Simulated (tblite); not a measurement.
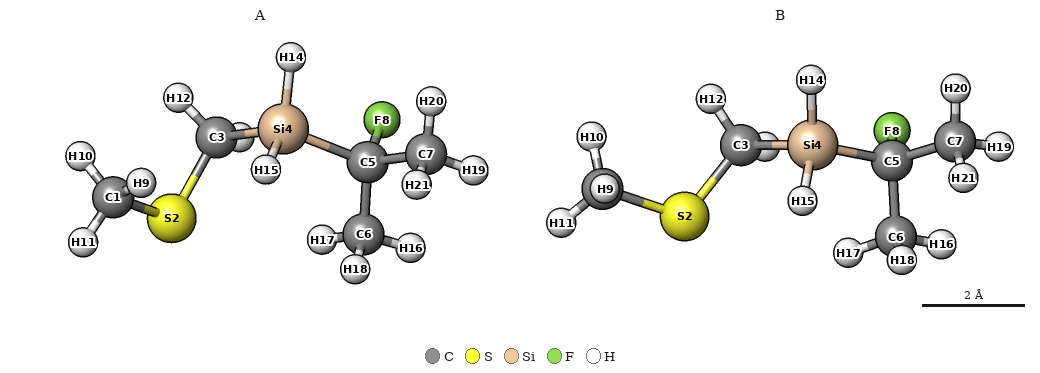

Two geometries of C₅H₁₃FSSi, drawn at one scale. One is the start of a relaxation, the other its converged end. A ball-and-stick model, seen at a tilt.

Method: tblite 0.8.0, GFN2-xTB geometry optimisation, gas phase. 

Which one is relaxed?

Structure A is the relaxed one. An H atom moves most after the best rigid fit: 1.17 Å. Largest moves by element: H 1.17 Å, C 0.66 Å, S 0.45 Å, Si 0.39 Å, F 0.37 Å. Among the contacts that change: C–Si 1.841 → 1.926 Å, C–Si 1.863 → 1.905 Å, C–H 1.119 → 1.087 Å, C–S 1.839 → 1.811 Å. Bond angles that change, for instance: C–S–C 111.3° → 99.1°, Si–C–F 112.6° → 105.0°, Si–C–C 107.4° → 113.7°. Groups turn about C–S by about 30°, C–S by about 30°, C–Si by about 20°. After 153 geometry steps the energy has fallen by 15.9 kcal/mol.

Time and hardware: the GFN2-xTB geometry optimisation behind this (21 atoms in its input) needed 2.4 s (wall time) on one thread of Arm Neoverse N1, with a peak memory of 0.18 GiB. The host was shared with other jobs.
